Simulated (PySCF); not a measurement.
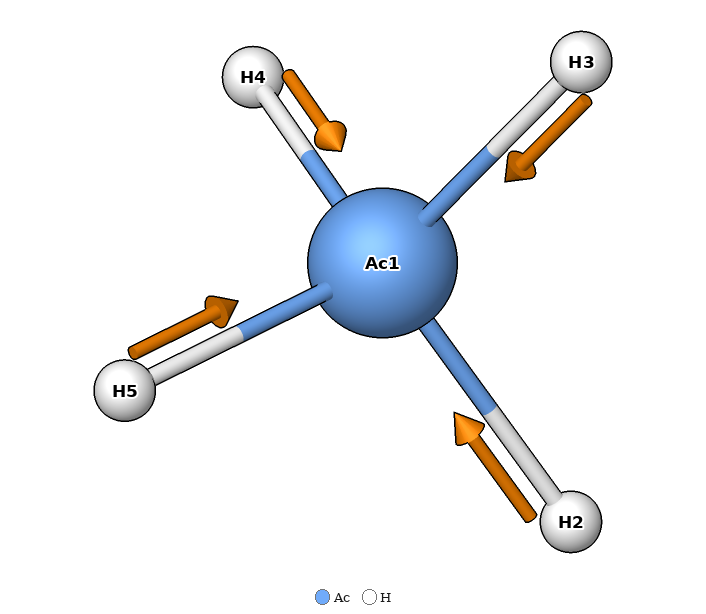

The arrows show one normal mode. State: charge −1, singlet. Harmonic vibrations computed with RKS-based PBE0, Ac Stuttgart RSC 1997 with ECP60, H def2-TZVP; scalar-relativistic core potentials; density fitting (PySCF 2.14.0) at a stationary point of the same level.

Describe the motion.

Mostly in-phase stretching of 4 Ac–H bonds.

At what wavenumber does it lie?

1217 cm⁻¹, symmetry a1 in Td, infrared intensity 0.0 km/mol; it is mode 9 of 9 counted from the lowest.

The search tried a few shapes and spins; others may lie lower.

Run time: the PySCF run behind this (5 atoms in its input) needed 28 s of wall time on 4 threads of AMD EPYC 7B13 (Zen 3). The host was shared, so the time is rough.
